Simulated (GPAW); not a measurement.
# Bands of TlBr along high-symmetry lines

A single layer of TlBr with a hexagonal cell, 0.8 Å from its lowest to its highest nuclei, with a = 5.256 Å in the plane. The bands below were calculated in GPAW with the PBE functional (a plane-wave cutoff of 450 eV). Dots are the computed points. Zero is the top of the valence band.

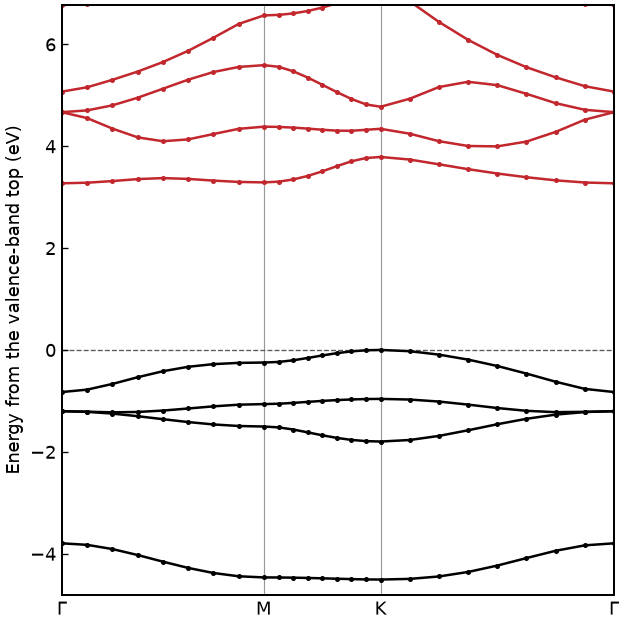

Along this path the valence-band top lies at K and the conduction-band bottom at Γ. That makes an indirect gap of 3.27 eV. Vertical transitions start at 3.54 eV, at M. The uppermost set of filled bands, three in number, spans 1.8 eV on these lines. A gap of 2.0 eV parts them from the next set. Gaps from PBE tend to fall short of measured ones, often by a third or more. Spin–orbit coupling is left out.

| point | highest filled (eV) | lowest empty (eV) | difference (eV) |
| --- | --- | --- | --- |
| Γ | −0.83 | 3.27 | 4.10 |
| M | −0.25 | 3.29 | 3.54 |
| K | 0.00 | 3.79 | 3.79 |

Wall times in the study that this comes from, which may hold more runs than are used here (GPAW, PBE, TlBr, 2 atoms, cutoff 450 eV), all on 4 MPI ranks of Arm Neoverse V1, shared host:

| run | k-mesh | wall time |
| --- | --- | --- |
| SCF | 6×6×1 | 7.2 s |
| bands | – | 15 s |

Each time is that of one step. Some steps read the files of earlier runs, which need not all be listed here.
